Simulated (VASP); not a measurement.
# HF on Si(100), buckled dimers, part 2 of 10

Aim: how strongly HF binds to Si(100), buckled dimers, and how it shifts the vacuum level. The molecule starts over a lower dimer atom site, upright.

VASP 6.6.1, plane waves and PAW; the level of theory is named at each step.

So far: The starting structure; Surface relaxation.

## 2. Surface relaxation (continued)

Level of this step: PBE with D3(BJ); plane waves and PAW (Si, H) (VASP).

The steps of the relaxation:

```tsv
step	energy less that of the first step (eV)	largest force (eV/Å)
1	0.0000	1.3233
2	-0.4052	0.9781
3	-0.8329	0.6730
4	-0.8357	0.6590
5	-0.9523	0.4392
6	-0.9869	0.5567
7	-1.0504	0.3428
8	-1.0580	0.3447
9	-1.0819	0.1341
10	-1.0793	0.2350
11	-1.0859	0.1488
12	-1.0927	0.1128
13	-1.0926	0.1290
14	-1.0967	0.0851
15	-1.0968	0.0860
16	-1.0993	0.0574
17	-1.0994	0.0626
18	-1.1009	0.0493
19	-1.1008	0.0535
20	-1.1012	0.0304
21	-1.1013	0.0262
```

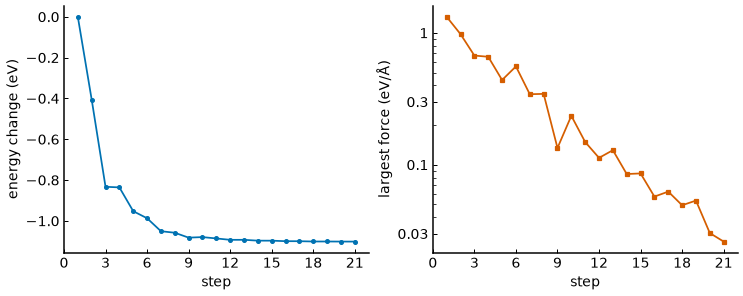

Energy and largest force along the relaxation.

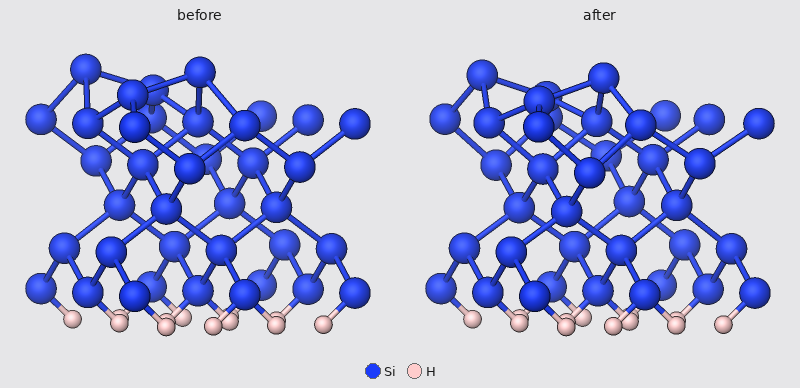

The structure before and after the relaxation, drawn at the same scale.

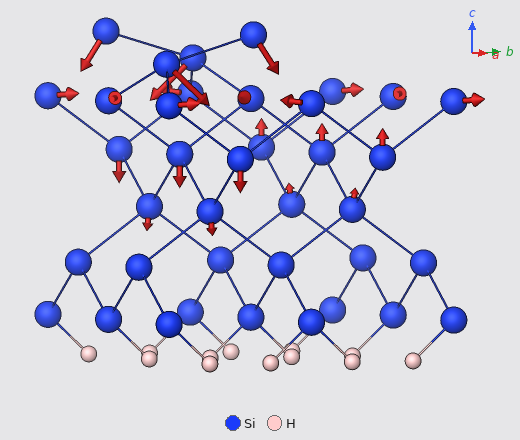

Displacements in the relaxation, exaggerated; the longest in the cell stands for 0.31 Å. Some periodic images of atoms are drawn too.

The atoms that moved most (Å):

```tsv
atom	dx	dy	dz	length
Si22	0.000	0.229	-0.206	0.308
Si23	0.000	-0.229	-0.206	0.308
Si21	0.000	-0.127	-0.186	0.225
Si24	0.000	0.127	-0.186	0.225
Si17	0.114	0.092	0.013	0.147
Si18	-0.114	0.092	0.013	0.147
Si19	-0.114	-0.092	0.013	0.147
Si20	0.114	-0.092	0.013	0.147
```

The relaxed structure:

```
Si H
1.0
     7.70746    0.00000    0.00000
     0.00000    7.70746    0.00000
     0.00000    0.00000   25.54916
Si H
24 8
Direct
  0.00000 0.00000 0.33280
  0.50000 0.00000 0.33280
  0.00000 0.50000 0.33280
  0.50000 0.50000 0.33280
  0.25000 0.00000 0.38613
  0.75000 0.00000 0.38613
  0.25000 0.50000 0.38613
  0.75000 0.50000 0.38613
  0.25000 0.24880 0.43628
  0.75000 0.25120 0.43628
  0.25000 0.74875 0.44195
  0.75000 0.75125 0.44195
  0.00000 0.25000 0.48747
  0.50000 0.25000 0.48747
  0.00000 0.75000 0.49704
  0.50000 0.75000 0.49704
  0.01476 0.01195 0.54661
  0.48524 0.01195 0.54661
  0.98524 0.48805 0.54661
  0.51476 0.48805 0.54661
  0.25000 0.08082 0.60392
  0.75000 0.12698 0.57571
  0.25000 0.37302 0.57571
  0.75000 0.41918 0.60392
  0.00000 0.14306 0.29355
  0.00000 0.85694 0.29355
  0.50000 0.14306 0.29355
  0.50000 0.85694 0.29355
  0.00000 0.64306 0.29355
  0.00000 0.35694 0.29355
  0.50000 0.64306 0.29355
  0.50000 0.35694 0.29355
```

This step gave:

* electronic cycles: 172
* electrons: 104
* free energy (TOTEN): -156.7607 eV
* Fermi energy: -1.500 eV
* metallic: no
* dipole moment: 0, 0, 0.02572 e·Å
* gap on the k-mesh: 0.2263 eV
* least direct gap on the k-mesh: 0.4754 eV

The run ended after 21 ionic steps, 1.101 eV below its first step, once the forces on the free atoms met EDIFFG = -0.03.

VASP counts the dipole in electrons times Å, so a positive number points the physical dipole along −c.

## 3. Vacuum level and density of states

A static run writes the electrostatic potential without exchange and correlation (LVHAR), which is flat in the vacuum and gives the level to count from. The dipole correction cancels the field that unlike faces would set up across the vacuum.

File INCAR:

```
SYSTEM = Si3H
PREC = Normal
ENCUT = 400
EDIFF = 1E-06
NELM = 120
ISMEAR = 0
SIGMA = 0.05
LREAL = Auto
ALGO = Fast
GGA = PE
IVDW = 12
NBANDS = 80
LORBIT = 11
LWAVE = .FALSE.
LCHARG = .TRUE.
IDIPOL = 3
LDIPOL = .TRUE.
DIPOL = 0.5 0.5 0.422
LVHAR = .TRUE.
LVACPOTAV = .TRUE.
LELF = .TRUE.
NEDOS = 1500
```

File POSCAR:

```
Si3H
1.0
    7.7074639149      0.0000000000      0.0000000000
    0.0000000000      7.7074639149      0.0000000000
    0.0000000000      0.0000000000     25.5491610000
Si H
24 8
Direct
    0.0000000000      0.0000000000      0.3328003600
    0.5000000000      0.0000000000      0.3328003600
    0.0000000000      0.5000000000      0.3328003600
    0.5000000000      0.5000000000      0.3328003600
    0.2500000000      0.0000000000      0.3861289200
    0.7500000000      0.0000000000      0.3861289200
    0.2500000000      0.5000000000      0.3861289200
    0.7500000000      0.5000000000      0.3861289200
    0.2500000000      0.2488036913      0.4362797704
    0.7500000000      0.2511963087      0.4362797704
    0.2500000000      0.7487520442      0.4419481890
    0.7500000000      0.7512479558      0.4419481890
    0.0000000000      0.2500000000      0.4874672514
    0.5000000000      0.2500000000      0.4874672514
    0.0000000000      0.7500000000      0.4970388259
    0.5000000000      0.7500000000      0.4970388259
    0.0147631589      0.0119502584      0.5466138820
    0.4852368411      0.0119502584      0.5466138820
    0.9852368411      0.4880497416      0.5466138820
    0.5147631589      0.4880497416      0.5466138820
    0.2500000000      0.0808230781      0.6039198856
    0.7500000000      0.1269800004      0.5757126555
    0.2500000000      0.3730199996      0.5757126555
    0.7500000000      0.4191769219      0.6039198856
    0.0000000000      0.1430561400      0.2935517100
    0.0000000000      0.8569438600      0.2935517100
    0.5000000000      0.1430561400      0.2935517100
    0.5000000000      0.8569438600      0.2935517100
    0.0000000000      0.6430561400      0.2935517100
    0.0000000000      0.3569438600      0.2935517100
    0.5000000000      0.6430561400      0.2935517100
    0.5000000000      0.3569438600      0.2935517100
```

File KPOINTS:

```
Automatic mesh
0
Gamma
3 3 1
0 0 0
```

PAW data sets: Si and H (PBE family, release 64).

Launch:

```sh
$ mpirun -np 8 vasp_std
```

The program printed:

```text
[banner, memory and clock lines left out]
running    8 mpi-ranks, on    1 nodes
 distrk:  each k-point on    8 cores,    1 groups
 distr:  one band on    1 cores,    8 groups

 POSCAR found type information on POSCAR SiH
 POSCAR found :  2 types and      32 ions
|                                                                             |
|           W    W    AA    RRRRR   N    N  II  N    N   GGGG   !!!           |
|           W    W   A  A   R    R  NN   N  II  NN   N  G    G  !!!           |
|           W    W  A    A  R    R  N N  N  II  N N  N  G       !!!           |
|           W WW W  AAAAAA  RRRRR   N  N N  II  N  N N  G  GGG   !            |
|           WW  WW  A    A  R   R   N   NN  II  N   NN  G    G                |
|           W    W  A    A  R    R  N    N  II  N    N   GGGG   !!!           |
|                                                                             |
|     For optimal performance we recommend to set                             |
|       NCORE = 2 up to number-of-cores-per-socket                            |
|     NCORE specifies how many cores store one orbital (NPAR=cpu/NCORE).      |
|     This setting can greatly improve the performance of VASP for DFT.       |
|     The default, NCORE=1 might be grossly inefficient on modern             |
|     multi-core architectures or massively parallel machines. Do your        |
|     Unfortunately you need to use the default for GW and RPA                |
|     calculations (for HF NCORE is supported but not extensively tested      |
|     yet).                                                                   |
|                                                                             |

 LDA part: xc-table for (Slater+PW92), standard interpolation
 POSCAR, INCAR and KPOINTS ok, starting setup
 FFT: planning ... GRIDC
 FFT: planning ... GRID_SOFT
 FFT: planning ... GRID
 WAVECAR not read
 entering main loop
       N       E                     dE             d eps       ncg     rms          rms(c)
DAV:   1     0.454277605561E+03    0.45428E+03   -0.28554E+04   640   0.763E+02
DAV:   2    -0.101201444417E+03   -0.55548E+03   -0.53452E+03   904   0.162E+02
DAV:   3    -0.154131826119E+03   -0.52930E+02   -0.52199E+02   736   0.503E+01
DAV:   4    -0.155951712766E+03   -0.18199E+01   -0.18137E+01   944   0.113E+01
DAV:   5    -0.156018655804E+03   -0.66943E-01   -0.66910E-01   936   0.211E+00    0.192E+01
RMM:   6    -0.152053229310E+03    0.39654E+01   -0.28193E+00   726   0.310E+00    0.112E+01
RMM:   7    -0.150594060335E+03    0.14592E+01   -0.50874E+00   721   0.462E+00    0.155E+00
RMM:   8    -0.150553100034E+03    0.40960E-01   -0.45365E-01   797   0.191E+00    0.858E-01
RMM:   9    -0.150533760019E+03    0.19340E-01   -0.15989E-01   802   0.100E+00    0.336E-01
RMM:  10    -0.150534713218E+03   -0.95320E-03   -0.40078E-02   901   0.493E-01    0.280E-01
RMM:  11    -0.150533612395E+03    0.11008E-02   -0.73481E-03   816   0.228E-01    0.125E-01
RMM:  12    -0.150533418319E+03    0.19408E-03   -0.49268E-03   816   0.163E-01    0.609E-02
RMM:  13    -0.150535157980E+03   -0.17397E-02   -0.14336E-03   837   0.967E-02    0.361E-02
RMM:  14    -0.150536638045E+03   -0.14801E-02   -0.67711E-04   814   0.594E-02    0.201E-02
RMM:  15    -0.150537563858E+03   -0.92581E-03   -0.28186E-04   881   0.370E-02    0.145E-02
RMM:  16    -0.150538010972E+03   -0.44711E-03   -0.64102E-05   799   0.188E-02    0.895E-03
RMM:  17    -0.150538317009E+03   -0.30604E-03   -0.31034E-05   798   0.125E-02    0.491E-03
RMM:  18    -0.150538461886E+03   -0.14488E-03   -0.14702E-05   730   0.799E-03    0.345E-03
RMM:  19    -0.150538580210E+03   -0.11832E-03   -0.97576E-06   741   0.608E-03    0.148E-03
RMM:  20    -0.150538621289E+03   -0.41079E-04   -0.39953E-06   668   0.377E-03    0.115E-03
RMM:  21    -0.150538650719E+03   -0.29431E-04   -0.19025E-06   640   0.244E-03    0.689E-04
RMM:  22    -0.150538667968E+03   -0.17249E-04   -0.93439E-07   597   0.167E-03    0.645E-04
RMM:  23    -0.150538673299E+03   -0.53307E-05   -0.35107E-07   474   0.108E-03    0.497E-04
RMM:  24    -0.150538675034E+03   -0.17350E-05   -0.10249E-07   358   0.775E-04    0.187E-04
RMM:  25    -0.150538675310E+03   -0.27643E-06   -0.26682E-08   255   0.661E-04
|                                                                             |
|           W    W    AA    RRRRR   N    N  II  N    N   GGGG   !!!           |
|           W    W   A  A   R    R  NN   N  II  NN   N  G    G  !!!           |
|           W    W  A    A  R    R  N N  N  II  N N  N  G       !!!           |
|           W WW W  AAAAAA  RRRRR   N  N N  II  N  N N  G  GGG   !            |
|           WW  WW  A    A  R   R   N   NN  II  N   NN  G    G                |
|           W    W  A    A  R    R  N    N  II  N    N   GGGG   !!!           |
|                                                                             |
|     Did not find any points to average over, which means that no vacuum     |
|     field-free region was found. Please increase the size of  your cell     |
|     in the dimension of the dipole correction to obtain accurate            |
|     workfunction values.                                                    |
|                                                                             |

   1 F= -.15676069E+03 E0= -.15676065E+03  d E =-.733576E-04
```

Wall time 59 s (8 MPI ranks of AMD EPYC 7R43, shared host); peak memory 1.7 GiB; 7.7 min of CPU time.

OUTCAR, selected parts (step 3):

```text
 Found      4 irreducible k-points:

   NELECT =     104.0000    total number of electrons

 dipolmoment           0.000000      0.000000      0.025698 electrons x Angstroem

 E-fermi :  -1.5000

 k-point     1 :       0.0000    0.0000    0.0000
  band No.  band energies     occupation
    ...
     48      -2.2626      2.00000
     49      -2.1646      2.00000
     50      -2.1296      2.00000
     51      -1.8914      2.00000
     52      -1.8694      2.00000
     53      -1.3939      0.00269
     54      -0.5437      0.00000
     55      -0.4755      0.00000
     56      -0.3809      0.00000
     57      -0.1611      0.00000
    ...

 k-point     2 :       0.3333    0.0000    0.0000
  band No.  band energies     occupation
    ...
     48      -2.5979      2.00000
     49      -2.2512      2.00000
     50      -2.1776      2.00000
     51      -2.0535      2.00000
     52      -1.7064      2.00000
     53      -0.7682      0.00000
     54      -0.6187      0.00000
     55       0.0270      0.00000
     56       0.2217      0.00000
     57       0.4331      0.00000
    ...

 Edisp (eV)   -6.22201

  Total      -4.05961     5.70958    -4.90020     0.00000     0.00000     0.00000
  in kB      -4.28543     6.02719    -5.17279     0.00000     0.00000     0.00000
  external pressure =       -1.14 kB  Pullay stress =        0.00 kB

 POSITION                                       TOTAL-FORCE (eV/Angst)
 -----------------------------------------------------------------------------------
      0.00000      0.00000      8.50277         0.002871     -0.159941     -0.297423
      3.85373      0.00000      8.50277        -0.002871     -0.159941     -0.297423
      0.00000      3.85373      8.50277        -0.002871      0.159941     -0.297423
      3.85373      3.85373      8.50277         0.002871      0.159941     -0.297423
      1.92687      0.00000      9.86527         0.000000     -0.469427     -0.305413
      5.78060      0.00000      9.86527         0.000000     -0.300085     -0.283342
      1.92687      3.85373      9.86527         0.000000      0.300085     -0.283342
      5.78060      3.85373      9.86527         0.000000      0.469427     -0.305413
      1.92687      1.91765     11.14658         0.000000      0.002258     -0.000967
      5.78060      1.93609     11.14658         0.000000     -0.002258     -0.000967
      1.92687      5.77098     11.29141         0.000000      0.001410     -0.020969
      5.78060      5.79022     11.29141         0.000000     -0.001410     -0.020969
      0.00000      1.92687     12.45438         0.000000      0.000000     -0.008090
      3.85373      1.92687     12.45438         0.000000      0.000000     -0.008090
      0.00000      5.78060     12.69892         0.000000      0.000000     -0.024724
      3.85373      5.78060     12.69892         0.000000      0.000000     -0.024724
      0.11379      0.09211     13.96553         0.002010      0.013493     -0.011316
      3.73995      0.09211     13.96553        -0.002010      0.013493     -0.011316
      7.59368      3.76163     13.96553        -0.002010     -0.013493     -0.011316
      3.96752      3.76163     13.96553         0.002010     -0.013493     -0.011316
      1.92687      0.62294     15.42965         0.000000      0.000407      0.007145
      5.78060      0.97869     14.70898         0.000000     -0.010520     -0.002197
      1.92687      2.87504     14.70898         0.000000      0.010520     -0.002197
      5.78060      3.23079     15.42965         0.000000     -0.000407      0.007145
      0.00000      1.10260      7.50000         0.004970      0.112327      0.331043
      0.00000      6.60486      7.50000        -0.011318     -0.092063      0.296975
      3.85373      1.10260      7.50000        -0.004970      0.112327      0.331043
      3.85373      6.60486      7.50000         0.011318     -0.092063      0.296975
      0.00000      4.95633      7.50000         0.011318      0.092063      0.296975
      0.00000      2.75113      7.50000        -0.004970     -0.112327      0.331043
      3.85373      4.95633      7.50000        -0.011318      0.092063      0.296975
      3.85373      2.75113      7.50000         0.004970     -0.112327      0.331043
 -----------------------------------------------------------------------------------
    total drift:                                0.000000     -0.000000      0.183543

  FREE ENERGIE OF THE ION-ELECTRON SYSTEM (eV)
  ---------------------------------------------------
  free  energy   TOTEN  =      -156.7606873309 eV

  energy  without entropy=     -156.7606139732  energy(sigma->0) =     -156.76065065

 vacuum level on the upper side and lower side of the slab         3.512         3.435

 total charge
# of ion       s       p       d       tot
------------------------------------------
    1        0.744   0.996   0.000   1.740
    2        0.744   0.996   0.000   1.740
    3        0.744   0.996   0.000   1.740
    4        0.744   0.996   0.000   1.740
    5        0.745   0.949   0.000   1.695
    6        0.745   0.948   0.000   1.693
    7        0.745   0.948   0.000   1.693
    8        0.745   0.949   0.000   1.695
    9        0.754   0.969   0.000   1.722
   10        0.754   0.969   0.000   1.722
   11        0.749   0.907   0.000   1.657
   12        0.749   0.907   0.000   1.657
   13        0.764   0.919   0.000   1.682
   14        0.764   0.919   0.000   1.682
   15        0.749   0.905   0.000   1.655
   16        0.749   0.905   0.000   1.655
   17        0.757   0.905   0.000   1.663
   18        0.757   0.905   0.000   1.663
   19        0.757   0.905   0.000   1.663
   20        0.757   0.905   0.000   1.663
   21        0.823   0.813   0.000   1.636
   22        0.812   0.813   0.000   1.626
   23        0.812   0.813   0.000   1.626
   24        0.823   0.813   0.000   1.636
   25        0.569   0.016   0.000   0.585
   26        0.570   0.016   0.000   0.586
   27        0.569   0.016   0.000   0.585
   28        0.570   0.016   0.000   0.586
   29        0.570   0.016   0.000   0.586
   30        0.569   0.016   0.000   0.585
   31        0.570   0.016   0.000   0.586
   32        0.569   0.016   0.000   0.585
--------------------------------------------------
tot         22.845  22.179   0.000  45.024

[... 8 parts as in an earlier step ...]

[... 4 further parts left out ...]
```

Numbers from this step:

```
electronic cycles                                 : 25
Fermi energy                                      : -1.5 eV
dipole moment                                     : 0, 0, 0.02570 e·Å
vacuum levels                                     : 3.512, 3.435 eV
ionisation potentials of the upper and lower face : 5.132, 5.055 eV
electron affinities of the upper and lower face   : 4.906, 4.829 eV
least direct gap on the k-mesh                    : 0.4755 eV
```

The density of states has structure finer than the step of the table below, so its rows give means over 1 eV, whole bins alone (the curve runs from -12.0 to 5.41 eV). Peaks (eV: height): total -2.2: 30.1, 3.3: 29.4, 3.6: 29.6, 4.4: 29.0; Si s -10.3: 6.09, -9.4: 8.35, -8.7: 6.21, -8.6: 8.13; Si p -2.2: 8.97, -1.7: 9.07, -1.4: 7.82, -1.0: 8.20; H s -4.8: 2.04, -4.1: 1.72, -3.9: 2.06, -2.2: 2.37.

Means over bins of 0.059 eV. Table of density of states by energy, zero at the valence-band top; means over each step; values in states/eV/cell:

```tsv
energy (eV)	total	Si s	Si p	H s
-11	2.72	1.12	0.0511	0.0103
-10	6.06	2.49	0.183	0.0735
-9	9.31	3.80	0.384	0.247
-8	7.60	2.97	0.415	0.366
-7	4.59	1.58	0.426	0.241
-6	8.92	2.63	1.24	0.306
-5	6.61	1.33	1.08	0.578
-4	9.82	0.945	2.26	0.831
-3	14.0	0.586	4.24	0.477
-2	18.9	0.479	6.30	0.985
-1	11.2	0.179	4.03	0.431
0	5.47	0.318	1.70	0.0375
1	3.97	0.243	0.945	0.0213
2	10.7	1.16	1.49	0.137
3	17.0	1.51	2.70	0.187
4	19.6	1.09	3.44	0.195
```

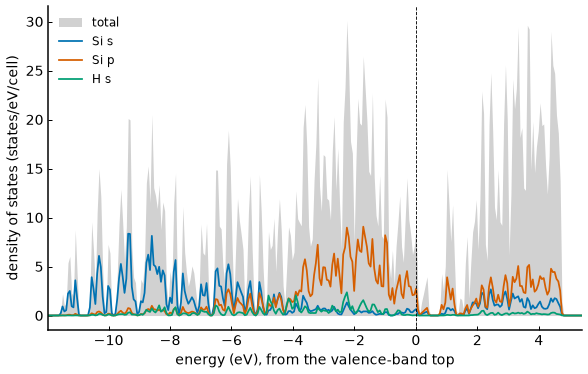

Density of states against energy.

The planar average of the electrostatic potential oscillates, so the rows of the table below give means over windows of 1.32 Å about each position, cut where the curve ends. Its maxima inside the range that stand out by 2 % of the span (Å: eV): 9.2: -3.16, 10.5: -3.35, 11.9: -3.57, 13.3: -3.32. Its minima: 8.5: -7.17, 9.8: -7.74, 11.3: -7.65, 12.6: -7.40, 14.1: -9.16.

Zero at the Fermi level. Planar average of the electrostatic potential against height; means over each step:

```tsv
height (Å)	planar average of the electrostatic potential (eV)
0.66	4.94
1.98	4.94
3.30	4.94
4.62	4.93
5.94	4.86
7.26	2.23
8.58	-4.93
9.90	-5.70
11.22	-5.72
12.54	-5.57
13.86	-6.98
15.18	-4.06
16.50	3.47
17.82	4.96
19.14	5.01
20.46	5.01
21.78	5.01
23.10	5.00
24.42	4.94
```

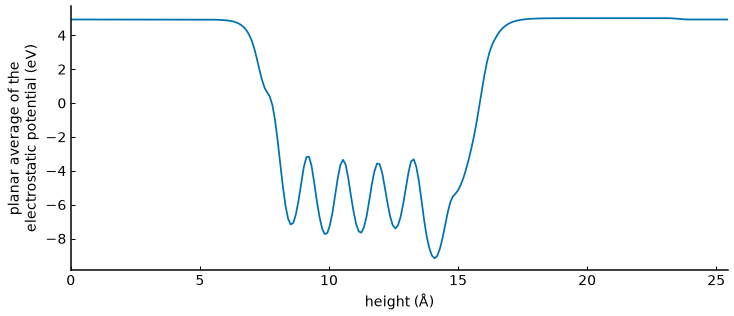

Planar average of the electrostatic potential against height.

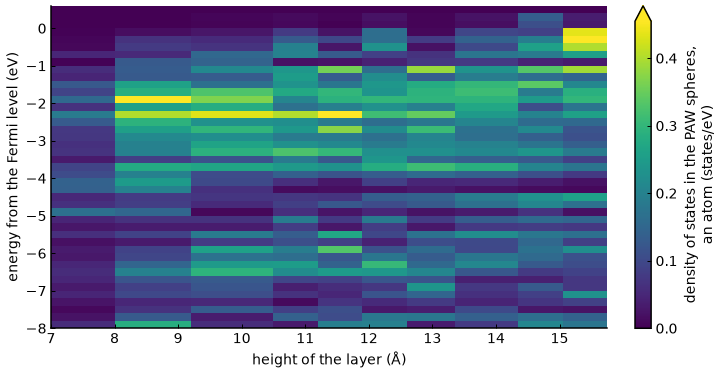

Density of states in the PAW spheres, an atom over height of the layer and energy from the Fermi level.

Force (size) by element, in eV/Å:

```tsv
element	atoms	mean	spread (r.m.s.)	least	largest
Si	24	0.146	0.195	0.002	0.560
H	8	0.330	0.019	0.311	0.350
```

The atoms with the largest values:

```tsv
atom	x, y, z (Å)	force (eV/Å)
Si8	5.78, 3.85, 9.87	0.000, 0.469, -0.305
Si5	1.93, 0.00, 9.87	0.000, -0.469, -0.305
Si7	1.93, 3.85, 9.87	0.000, 0.300, -0.283
Si6	5.78, 0.00, 9.87	0.000, -0.300, -0.283
H25	0.00, 1.10, 7.50	0.005, 0.112, 0.331
H27	3.85, 1.10, 7.50	-0.005, 0.112, 0.331
H32	3.85, 2.75, 7.50	0.005, -0.112, 0.331
H30	0.00, 2.75, 7.50	-0.005, -0.112, 0.331
```

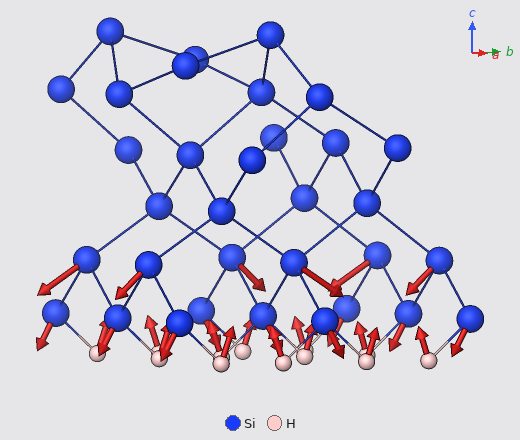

Force as arrows, the longest 0.560 eV/Å. Some periodic images of atoms are drawn too.

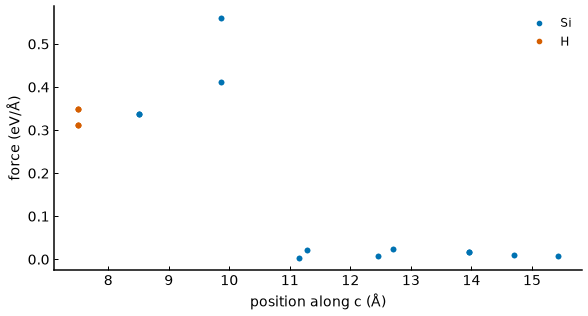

Force along the cell.

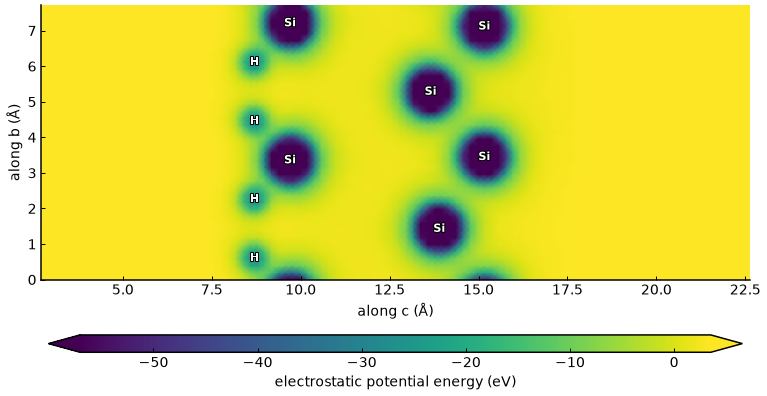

Electrostatic potential energy in the cb plane at fractional x = 0.000, with atoms of Si and H within 0.2 Å of it. With pseudopotentials it is smooth inside the atoms' cores, unlike the true potential. The map starts off the cell's origin, so that atoms lie inside it. The far vacuum is left out of the map.

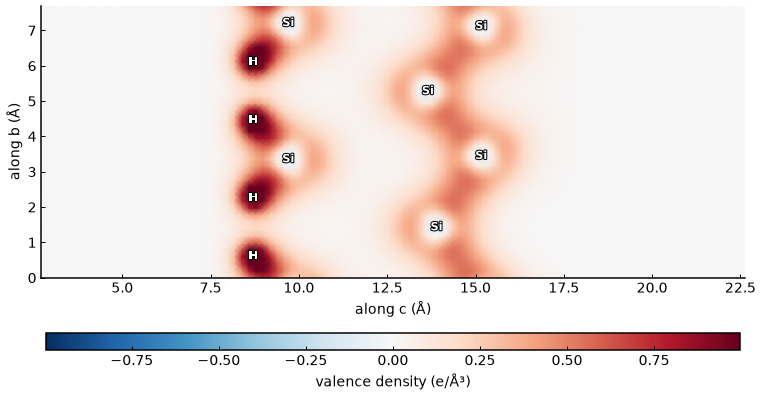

Valence density in the cb plane at fractional x = 0.000, with atoms of Si and H within 0.2 Å of it. It is the smooth field of the valence electrons, not physical close to the nuclei. The map starts off the cell's origin, so that atoms lie inside it. The far vacuum is left out of the map.

[end of part 2 of 10]

[Lines on the potential files, build, host, timing and source positions are cut from VASP's logs without a mark.]

[Logs are printed without paths, hosts, clocks, repeated set-up lines and the standing remarks that a program may print on its own settings, such as how far it seeks lower states.]

[Hosts, paths, dates, database ids (printed as entryN), source tags and the programs' standing remarks are cut or masked in the printed files.]

[Runs that stopped without an error message from VASP are left out.]

[In band tables of VASP the shares of atoms and orbitals are scaled to a sum of 1 inside the atoms' spheres.]
